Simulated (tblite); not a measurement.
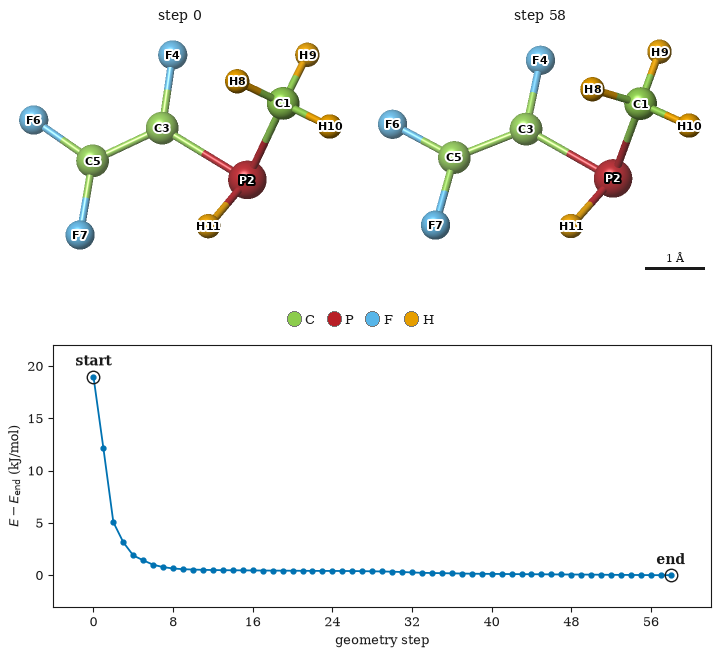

First and last geometry of a relaxation of C$_{3}$H$_{4}$F$_{3}$P, with the history of the run. A ball-and-stick model, seen at a tilt.

Method: tblite, GFN2-xTB geometry optimisation, gas phase. 

Read the history and describe the run.

Answer. It converged. F7 moves most after the best rigid fit: 0.27 Å. Largest moves by element: F 0.27 Å, H 0.18 Å, P 0.13 Å, C 0.08 Å. Among the contacts that change: C5–F7 1.357 → 1.330 Å, P2–C3 1.857 → 1.835 Å, C1–P2 1.831 → 1.851 Å, C5–F6 1.344 → 1.325 Å. Bond angles that change, for instance: F6–C5–F7 119.5° → 110.7°, C3–C5–F6 119.3° → 126.9°, C3–P2–H11 98.8° → 93.5°. The energy falls by 19.0 kJ/mol in 58 geometry steps. Cost: 0.28 s on 1 thread of Arm Neoverse V1, with other jobs on the host.
